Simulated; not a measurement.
# Simulated STM of Au(111)-(√3×√3)R30°-Ag surface alloy, part 2 of 3

Aim: Tersoff-Hamann images and vacuum spectra of Au(111)-(√3×√3)R30°-Ag surface alloy.

Plane-wave DFT, PBEsol, built-in PAW (the session's first sound run).

So far, work function, upper face (eV): step 2 (relaxing the slab) 5.15.

**3. Band densities for the images**

This step: plane-wave DFT, PBEsol, built-in PAW; Tersoff-Hamann images.

In the Tersoff-Hamann model the current follows the density of the states between the Fermi level and the bias, at the tip's place. That density is a faint tail, so the mesh is dense, empty bands are added and converged tightly, and narrow windows give the spectrum.

The input, input.yaml:

```yaml
crystal:
  lattice:
    - [4.9969590753, 0.0, 0.0]
    - [2.4984795376, 4.3274935009, 0.0]
    - [0.0, 0.0, 24.5107672949]
  atoms:
    - { symbol: Au, position: [0.0, 0.0, 0.3467863693] }
    - { symbol: Au, position: [0.3333333333, 0.3333333333, 0.3467863693] }
    - { symbol: Au, position: [0.6666666667, 0.6666666667, 0.3467863693] }
    - { symbol: Au, position: [1.7e-09, 0.6666666667, 0.4428906271] }
    - { symbol: Au, position: [0.3333333317, 1.7e-09, 0.4428906271] }
    - { symbol: Au, position: [0.6666666667, 0.3333333317, 0.4428906271] }
    - { symbol: Au, position: [-0.0023240665, 0.3356573999, 0.538770988] }
    - { symbol: Au, position: [0.3356573999, 0.6666666667, 0.538770988] }
    - { symbol: Au, position: [0.6666666667, -0.0023240665, 0.538770988] }
    - { symbol: Au, position: [0.0, 0.0, 0.6345184748] }
    - { symbol: Au, position: [0.3333333333, 0.3333333333, 0.6345184748] }
    - { symbol: Ag, position: [0.6666666667, 0.6666666667, 0.6368787487] }
kpoints:
  mp_grid: { grid: [18, 18, 1] }
hamiltonian:
  xc: pbesol
scf:
  occupations: { method: fermi_dirac, width: 0.05 }
  convergence: { dr2_threshold: 1.0e-09 }
  n_extra_bands: 25
efield:
  axis: 3
  dipole_correction: true
  ramp_position: 0.97
  ramp_width: 0.06
output:
  band_densities:
    - { e_range: [-0.3, 0] }
    - { e_range: [-1.0, 0] }
    - { e_range: [-2.0, 0] }
    - { e_range: [0, 0.3] }
    - { e_range: [0, 1.0] }
    - { e_range: [0, 2.0] }
    - { e_range: [-2.0, -1.8] }
    - { e_range: [-1.8, -1.6] }
    - { e_range: [-1.6, -1.4] }
    - { e_range: [-1.4, -1.2] }
    - { e_range: [-1.2, -1.0] }
    - { e_range: [-1.0, -0.8] }
    - { e_range: [-0.8, -0.6] }
    - { e_range: [-0.6, -0.4] }
    - { e_range: [-0.4, -0.2] }
    - { e_range: [-0.2, 0.0] }
    - { e_range: [0.0, 0.2] }
    - { e_range: [0.2, 0.4] }
    - { e_range: [0.4, 0.6] }
    - { e_range: [0.6, 0.8] }
    - { e_range: [0.8, 1.0] }
    - { e_range: [1.0, 1.2] }
    - { e_range: [1.2, 1.4] }
    - { e_range: [1.4, 1.6] }
    - { e_range: [1.6, 1.8] }
    - { e_range: [1.8, 2.0] }
  band_residual_tolerance: 0.0001
  dos: { projected: true, e_range: [-5, 4] }
  write_potential: true
  write_density: true
  volumetric_format: npy
```

Launch:

```sh
$ dft run input.yaml --threads 4 --pin off --max-ram 6144MiB --backend cpu --events-out ev --progress --plain --runs-dir out
```

Numbers of over 12 decimals in the logs are rounded to 6 here.

What it wrote:

```text
[...]
Crystal: 12 atoms, lattice volume = 530.028 Å³
Basis set: ecut = 420 eV, 10431 PW (Γ)
Bands: 139, of which v1, the nominal top of the filled ones, is band 114 counted from 1 (113 counted from 0)
Symmetry: 6 space group operations
[...]
k-points: 37 of 324 (time reversal used)
[...]
SCF iter   1: F=—  HF=-150597.786375 eV  |F-HF|=—  |Δ(HF+E_count)|=         —  Δρ=4.94e-3  dr2=6.91e-1  ethr=1.77e-3  p=0.002 e·Å  D=8.36e-4 V/Å  ΔV_dip=-0.02 eV  dr2_dipole=8.34e-2  V_vac-E_F(+/−)=4.83/4.85 eV  ⟨swp⟩=7.6  Hψ=21629  notcnv=0  defer=279
[...]
SCF iter  10: F=-150597.745453 eV  HF=-150597.745453 eV  |F-HF|=1.46e-10  |Δ(HF+E_count)|=   4.63e-9  Δρ=1.66e-7  dr2=1.88e-10  ethr=1.00e-12  p=0.023 e·Å  D=7.77e-3 V/Å  ΔV_dip=-0.19 eV  dr2_dipole=3.02e-12  V_vac-E_F(+/−)=5.11/5.30 eV  ⟨swp⟩=19.8  Hψ=24455  notcnv=0
SCF 1 converged in 10 iterations: F = -150597.745453 eV  dr2 = 1.88e-10
[...]
WARN: The output density's exchange-correlation potential varies sharply where the density is thin. Do not read a vacuum level from v_tot or v_xc, or from such a field of the output density. On a cell that repeats whose density bears no net charge and no dipole along the vacuum's axis use v_es (v_loc + v_h of the components); under efield.dipole_correction with no amplitude use v_es + v_field, which holds any externa [...]
SCF converged after 10 iterations
Free energy (F): -150597.745453 eV
[...]
Internal energy: -150597.714741 eV  (E = F + TS)
E sigma→0 (E₀):  -150597.730097 eV
Entropy (-TS):   -0.030712 eV (-2.559 meV/atom)
Fermi energy:    4.547240 eV
Dipole field:    D = 0.007768 V/Å  (p = 0.022755 e·Å, saw-weighted, corrected)
Work function:   Φ+ = 5.1120 eV   Φ− = 5.3024 eV
[...]
--- Band table (eV; the first three rows and the last of 37) ---
  k-point 0: bands = [... 110 lower, 2.6015, 3.3647, 4.6838, 7.4046, 7.4046, 7.4710, 7.4710, 7.5261, ... 21 higher]
  k-point 1: bands = [... 110 lower, 2.6093, 3.4395, 4.7857, 6.8218, 7.1692, 7.2099, 7.6569, 7.8719, ... 21 higher]
  k-point 2: bands = [... 110 lower, 2.6827, 3.6280, 5.0591, 6.1384, 6.8808, 6.9316, 7.1483, 7.8929, ... 21 higher]
  k-point 36: bands = [... 110 lower, 2.4403, 2.6606, 2.6606, 2.7494, 3.9471, 3.9471, 4.1471, 6.1311, ... 21 higher]
--- Band densities, each state counted as filled ---
  window                                       electrons  max residual (eV)  cut levels
  e_range: [-0.3, 0]                            1.277778             3.2e-6           0
  e_range: [-1, 0]                              3.796296             3.2e-6           0
  e_range: [-2, 0]                             15.851852             3.2e-6           0
  e_range: [0, 0.3]                             1.117284             3.0e-5           0
  e_range: [0, 1]                               3.617284             3.5e-5           0
  e_range: [0, 2]                               7.469136             3.5e-5           0
  e_range: [-2, -1.8]                           6.351852             9.1e-7           0
  e_range: [-1.8, -1.6]                         3.419753             9.4e-7           0
  e_range: [-1.6, -1.4]                         0.944444             9.7e-7           0
  e_range: [-1.4, -1.2]                         0.666667             8.5e-7           0
  e_range: [-1.2, -1]                           0.672840             2.2e-6           0
  e_range: [-1, -0.8]                           0.796296             2.4e-6           0
  e_range: [-0.8, -0.6]                         0.746914             2.1e-6           0
  e_range: [-0.6, -0.4]                         0.604938             2.2e-6           0
  e_range: [-0.4, -0.2]                         0.666667             1.9e-6           0
  e_range: [-0.2, 0]                            0.981481             3.2e-6           0
  e_range: [0, 0.2]                             0.524691             2.9e-5           0
  e_range: [0.2, 0.4]                           0.777778             3.0e-5           0
  e_range: [0.4, 0.6]                           0.851852             3.0e-5           0
  e_range: [0.6, 0.8]                           0.703704             3.5e-5           0
  e_range: [0.8, 1]                             0.759259             2.0e-5           0
  e_range: [1, 1.2]                             0.907407             2.5e-5           0
  e_range: [1.2, 1.4]                           0.629630             1.1e-5           0
  e_range: [1.4, 1.6]                           0.858025             1.4e-5           0
  e_range: [1.6, 1.8]                           0.901235             1.1e-5           0
  e_range: [1.8, 2]                             0.555556             1.2e-5           0
```

Elapsed: 1.8 min, on 4 threads of Intel Xeon Platinum 8375C at 2.90GHz (Ice Lake), shared host; peak memory 3.5 GiB; 6.8 min of CPU time.

In the SCF lines HF is the Harris–Foulkes energy and dr2 the Hartree energy of the density residual, in eV; the loop may stop once dr2 is under the threshold and the program's other checks hold. Hψ counts applications of the Hamiltonian.

This step gave:

```yaml
energy_at_zero_smearing: -150597.7301 eV
work_function_upper_face: 5.112 eV
work_function_lower_face: 5.302 eV
dipole_along_the_normal: 0.02275 e·Å
decay_constant_at_minus_0p3_v: 1.208 Å⁻¹
decay_constant_at_minus_1_v: 1.235 Å⁻¹
decay_constant_at_minus_2_v: 1.268 Å⁻¹
decay_constant_at_plus_0p3_v: 1.173 Å⁻¹
decay_constant_at_plus_1_v: 1.136 Å⁻¹
decay_constant_at_plus_2_v: 1.094 Å⁻¹
step_between_the_vacuum_levels: -0.1904 eV
```

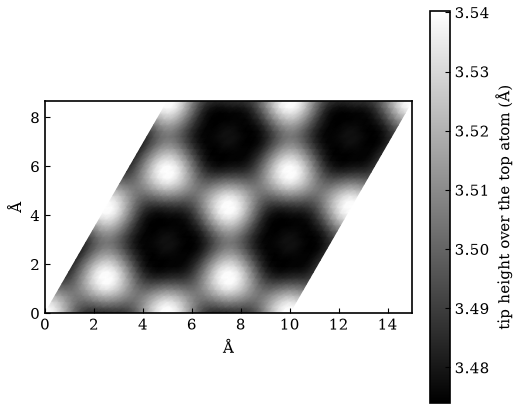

Tip height over the top atom over a1 and a2. Constant current at the density 3.121e-05 e/Å^3, sample bias +0.3 V. The cell is repeated, with its origin at the lower left corner.

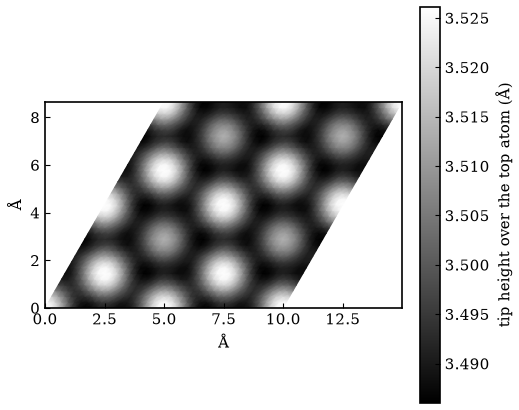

Tip height over the top atom over a1 and a2. Constant current at the density 2.672e-04 e/Å^3, sample bias +2 V. The cell is repeated, with its origin at the lower left corner.

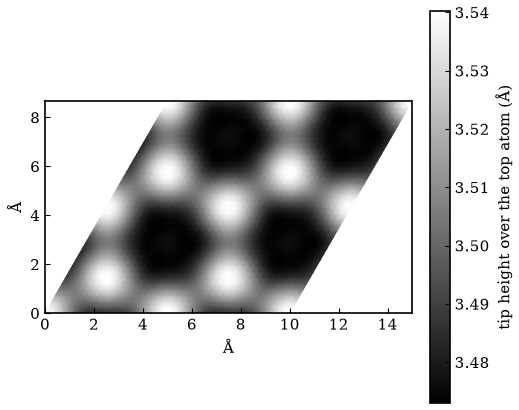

Tip height over the top atom over a1 and a2. Constant current at the density 6.737e-05 e/Å^3, sample bias -1 V. The cell is repeated, with its origin at the lower left corner.

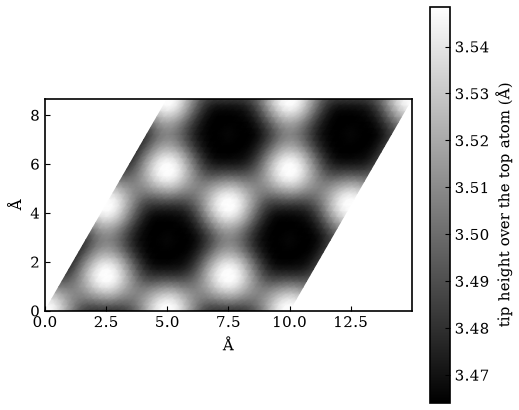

Tip height over the top atom over a1 and a2. Constant current at the density 9.607e-05 e/Å^3, sample bias -2 V. The cell is repeated, with its origin at the lower left corner.

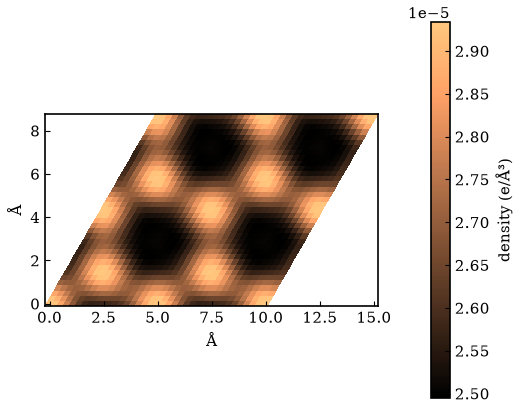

Density over a1 and a2. Constant height 3.5 Å over the top atom, sample bias -0.3 V. The cell is repeated, with its origin at the lower left corner.

The local density of states 4 A over the top atom by energy, zero at the Fermi level; values in e/(Å³ eV):

```tsv
energy (eV)	mean over the cell	over Ag (atom 12)	over Au (atom 10)
-1.90	7.6e-6	6.2e-6	9.1e-6
-1.70	6.2e-6	5.1e-6	7.3e-6
-1.50	6.3e-6	5.2e-6	7.3e-6
-1.30	6.2e-6	5.0e-6	7.3e-6
-1.10	1.1e-5	1.1e-5	1.2e-5
-0.90	1.5e-5	1.3e-5	1.7e-5
-0.70	1.9e-5	1.8e-5	2.0e-5
-0.50	1.8e-5	1.8e-5	1.8e-5
-0.30	2.5e-5	2.3e-5	2.7e-5
-0.10	2.2e-5	2.1e-5	2.4e-5
0.10	2.0e-5	1.8e-5	2.2e-5
0.30	3.5e-5	3.3e-5	3.8e-5
0.50	5.2e-5	5.2e-5	5.4e-5
0.70	4.7e-5	4.6e-5	4.9e-5
0.90	3.1e-5	3.7e-5	3.0e-5
1.10	7.5e-5	6.8e-5	8.2e-5
1.30	3.1e-5	3.2e-5	3.2e-5
1.50	5.5e-5	6.5e-5	5.3e-5
1.70	5.7e-5	6.3e-5	5.8e-5
1.90	4.5e-5	4.6e-5	4.6e-5
```

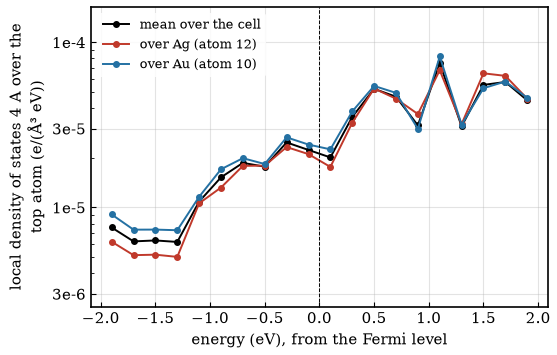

Local density of states 4 A over the top atom, plotted against energy.

States from -2 to 0 eV. Table of planar mean of the window's density by height over the top atom:

```tsv
height over the top atom (Å)	planar mean of the window's density (e/Å³)
1.50	0.0113
1.75	0.00662
2.00	0.00374
2.25	0.00208
2.50	0.00114
2.75	6.2e-4
3.00	3.3e-4
3.25	1.8e-4
3.50	9.6e-5
3.75	5.1e-5
4.00	2.7e-5
4.25	1.4e-5
4.50	7.6e-6
4.75	4.0e-6
5.00	2.1e-6
5.25	1.1e-6
5.50	5.8e-7
5.75	3.0e-7
6.00	1.6e-7
6.25	8.4e-8
6.50	4.4e-8
6.75	2.3e-8
7.00	1.2e-8
```

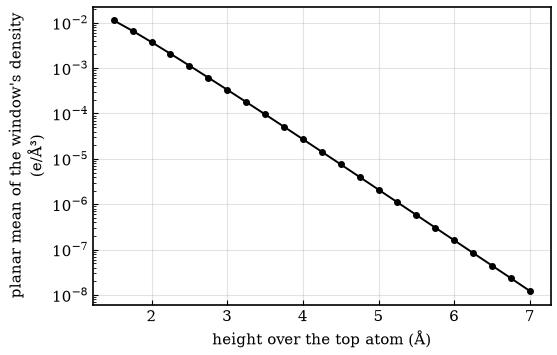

Planar mean of the window's density against height over the top atom.

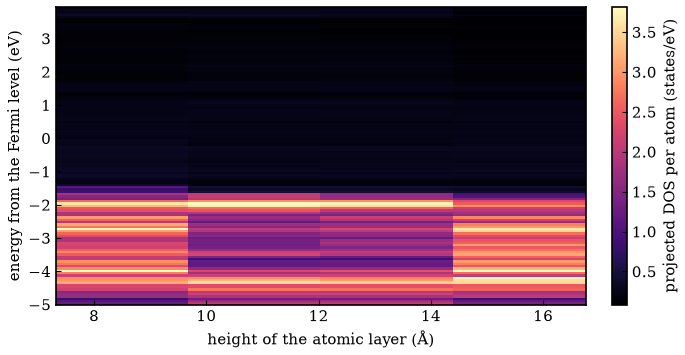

Projected DOS per atom over height of the atomic layer and energy from the Fermi level. Layers: Au3 Au3 Au3 AgAu2 from below.

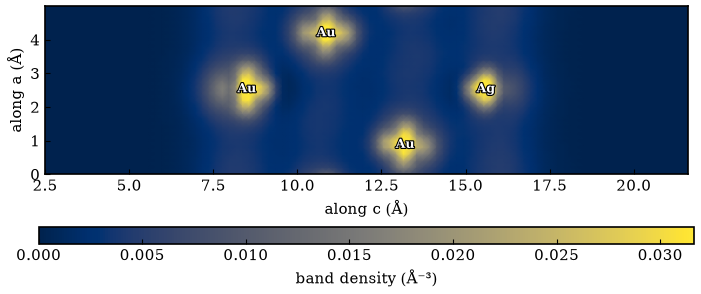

Band density in the ca plane at fractional y = 0.667, with atoms of Au and Ag within 0.2 Å of it. The map starts off the cell's origin, so that atoms lie inside it. The far vacuum is left out of the map.

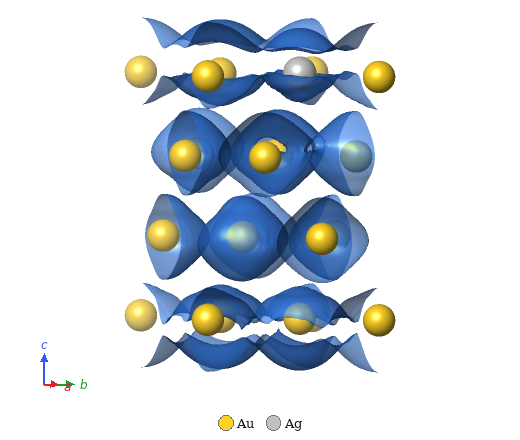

Surface of band density = 0.004 Å⁻³, which holds about 70 % of the integral of its size.

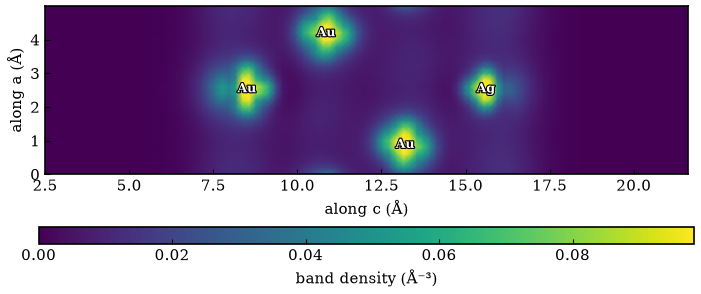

Band density in the ca plane at fractional y = 0.667, with atoms of Au and Ag within 0.2 Å of it. The map starts off the cell's origin, so that atoms lie inside it. The far vacuum is left out of the map.

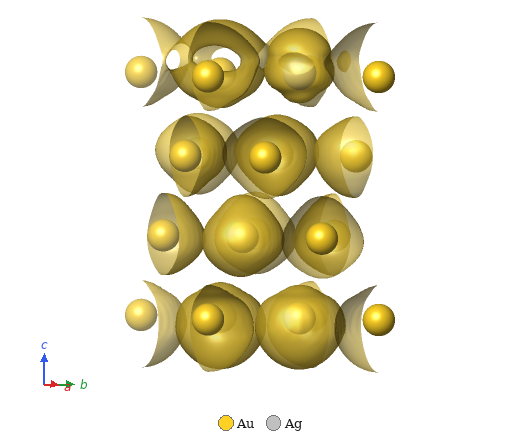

Surface of band density = 0.012 Å⁻³, which holds about 70 % of the integral of its size.

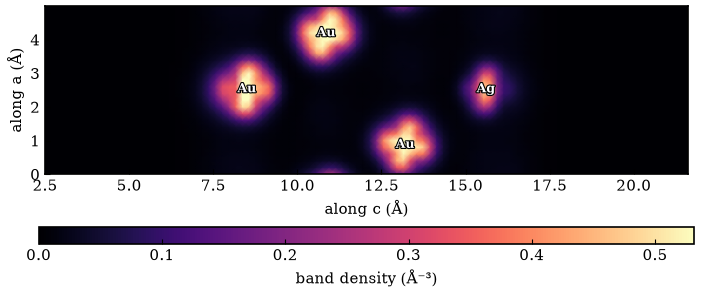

Band density in the ca plane at fractional y = 0.667, with atoms of Au and Ag within 0.2 Å of it. The map starts off the cell's origin, so that atoms lie inside it. The far vacuum is left out of the map.

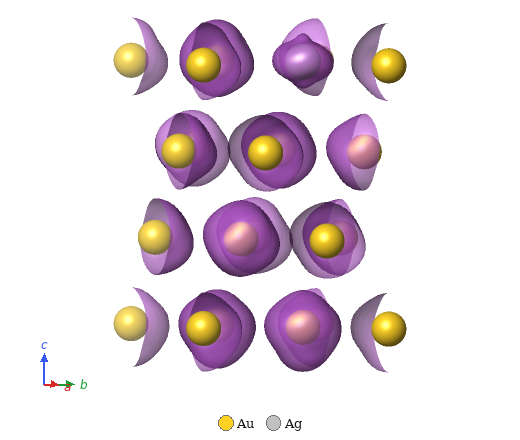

Surface of band density = 0.085 Å⁻³, which holds about 70 % of the integral of its size.

By hand: a state at energy E under a flat barrier decays with κ = 0.512 √(barrier in eV) Å⁻¹. For the window at +0.3 V the mean barrier is 5.11 − (+0.15) = 4.96 eV, so κ = 1.14 Å⁻¹ for states at the zone centre; the fit gives 1.17 Å⁻¹. It is larger, as for states with momentum along the surface, which decay faster.

Over the biases and setpoints the corrugation runs from 0.042 to 0.087 Å.

[end of part 2 of 3]

[Logs are printed without paths, hosts, clocks, repeated set-up lines and the standing remarks that a program may print on its own settings, such as how far it seeks lower states.]

[Hosts, paths, dates, database ids (printed as entryN), source tags and the programs' standing remarks are cut or masked in the printed files.]
